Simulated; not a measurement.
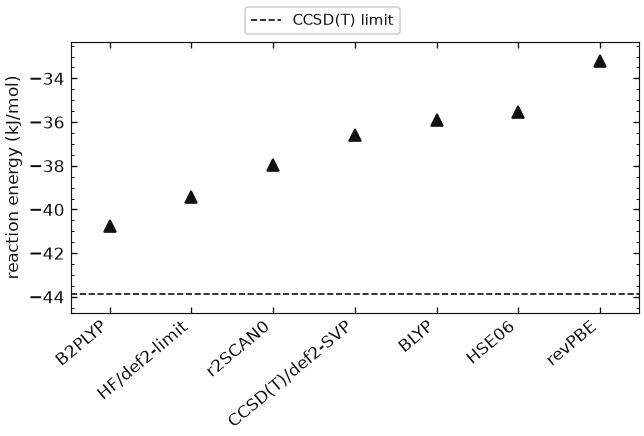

Electronic reaction energy of SnSiH₃O₄Cl₃ (O[Si](O)(O)[O][Sn]([Cl])([Cl])[Cl]) + C₃H₁₀AlN (CC[N](C)[AlH2]) → C₃H₈Cl₃NSn (CC[N](C)[Sn]([Cl])([Cl])[Cl]) + AlSiH₅O₄ (O[Si](O)(O)[O][AlH2]) (SMILES in brackets) at several levels (functionals in def2-TZVPP unless a basis is named), isolated molecules at PBE0-D4 triple-zeta geometries, minima by their frequencies, no zero-point or thermal terms. The line is frozen-core CCSD(T) at the basis limit (MP2 extrapolated from triple and quadruple zeta, plus CCSD(T) less MP2 in a smaller set). B2PLYP holds a correlation term that converges slowly with the basis, so part of the distance to the limit is basis error. No dispersion term is added to B2PLYP. The distance of CCSD(T)/def2-SVP to the limit includes basis error. Core potentials past Kr.

What do zero-point energy and temperature add?

Zero-point change −1.1 kJ/mol; at 298.15 K and 1 bar the CCSD(T) limit plus thermal terms gives an enthalpy of reaction of −43.5 and a free energy of −49.1 kJ/mol (harmonic PBE0-D4 modes, ideal gas).

Give the values.

```csv
level,kJ/mol,less CCSD(T) limit
B2PLYP,−40.8,3.1
HF/def2-limit,−39.4,4.5
r2SCAN0,−38.0,5.9
CCSD(T)/def2-SVP,−36.6,7.3
BLYP,−35.9,7.9
HSE06,−35.5,8.3
revPBE,−33.2,10.7
CCSD(T) limit,−43.9,0.0
```

Note: outer-core shells are correlated without core-valence functions, which makes the correlated values less sure; spin-orbit coupling is left out, and with Sn it can shift these values; one conformer of each flexible molecule.
